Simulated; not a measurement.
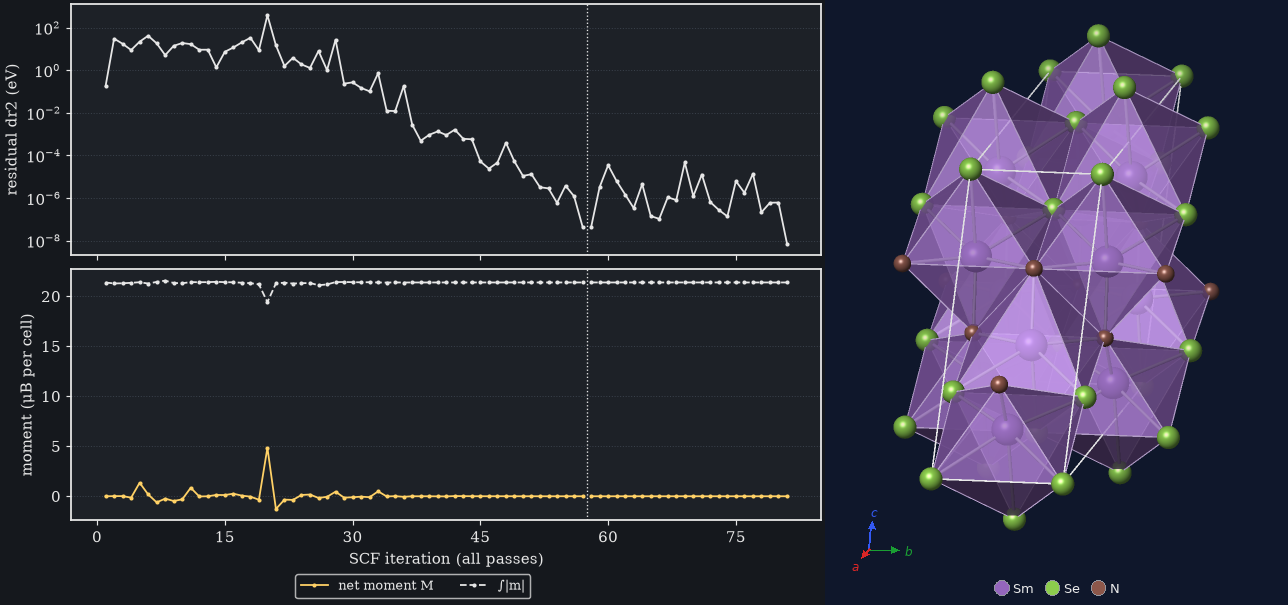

Beside the plot: the structure in its conventional cell.

The plot shows the SCF iterations of a calculation: density residual dr2, magnetic moments. The dotted line parts a first SCF on fewer bands from the closing SCF on all bands, which starts from the first one's density. The run starts from the density of an earlier run. dr2 is the charge part; the magnetisation has a residual of its own.

- system: Sm₄Se₃N₂ (C2/m, 9 atoms in the cell, total charge +1)
- method: DFT, PAW plane waves, PBE; cutoff 420 eV, 5×5×5 k-mesh, Gaussian smearing of 0.0904 eV, collinear spins

Was self-consistency reached?

Answer. The run converged; it took 81 iterations in all. There are 2 passes, of 57 and 24 iterations. In pass 1 (steps counted along the axis), the residual falls unevenly and jumps up by a factor of two or more 12 times on the way down, most sharply at step 2 (by a factor of about 200). The program keeps the magnetisation out of the quasi-Newton mixer until iteration 19 and then restarts the mixer with it. The state reached needn't be the lowest one.

What is the residual at the start and at the end?

Answer. It starts near 0.2 and ends near 7 × 10⁻⁹ eV.

How do the moments develop?

Answer. The net moment stays near 0.0 μB per cell, with excursions between −1.3 and 4.8 on the way. ∫|m| ends at 21.4 μB, so the local moments cancel.

The run behind this (9 atoms in its input) took 15 min of wall time on 2 threads (processor not recorded). The program was a development build.
